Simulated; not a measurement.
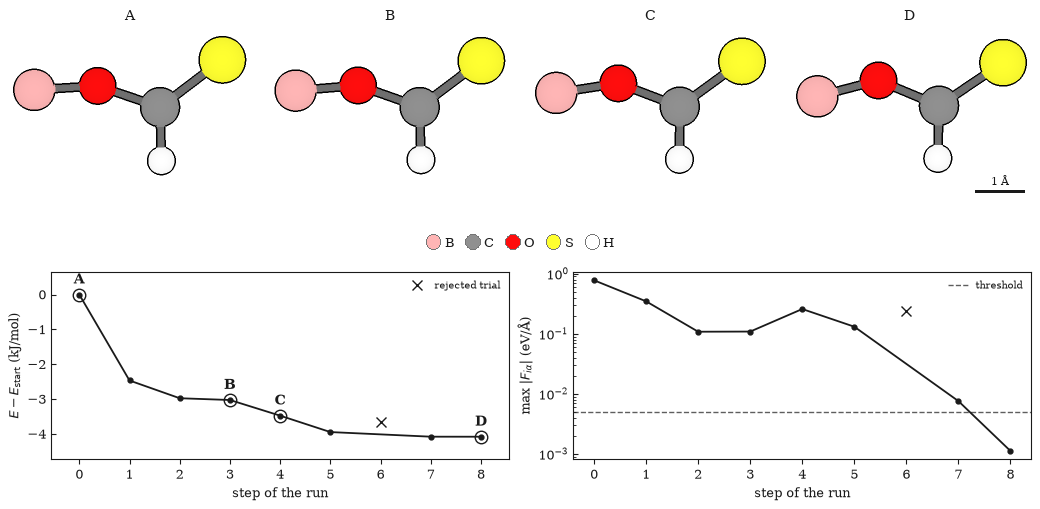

Frames of a relaxation of CHBOS, marked on the history of the run. Style: ball-and-stick. Shown face on.



Computed with RKS PBE0-D4/def2-TZVP. Settings: force threshold 0.005 eV/Å; at most 200 steps.

> What happens along the run?

The B atom moves most after the best rigid fit: 0.15 Å. By element the largest moves are B 0.15 Å, O 0.11 Å, H 0.09 Å, S 0.06 Å, C 0.04 Å. Near-neighbour distances that change, for instance: C–S 1.612 → 1.590 Å, C–H 1.108 → 1.088 Å, B–O 1.313 → 1.304 Å, C–O 1.370 → 1.362 Å. Bond angles that change, for instance: B–O–C 157.7° → 142.8°. After 7 accepted moves (8 points after the start) the energy has fallen by 4.08 kJ/mol. The largest force component goes from 0.78 to 0.0011 eV/Å. The line search rejected the trial step at point 6 of the run, counted from 0. From step 0 to 3: the B atom moves most (0.03 Å), energy −3.03 kJ/mol. From step 3 to 4: the B atom moves most (0.05 Å), energy −0.45 kJ/mol. From step 4 to 8: the B atom moves most (0.07 Å), energy −0.60 kJ/mol.

```tsv
step	E − E(0), kJ/mol	largest force component, eV/Å	note
0	0.00	0.7767	
1	-2.47	0.3469	
2	-2.98	0.1083	
3	-3.03	0.1089	
4	-3.48	0.2584	
5	-3.95	0.1312	
6	-3.65	0.2354	rejected
7	-4.08	0.0076	
8	-4.08	0.0011
```

Time and hardware: the PBE0-D4/def2-TZVP run behind this (5 atoms in its input) took 18 s (wall time) on 2 threads of Arm Neoverse V2. The command was `dft run in.yaml --threads 2 --pin off --events-out ev --progress --plain --max-ram 4352MiB`. The host was shared, and the program was a development build.
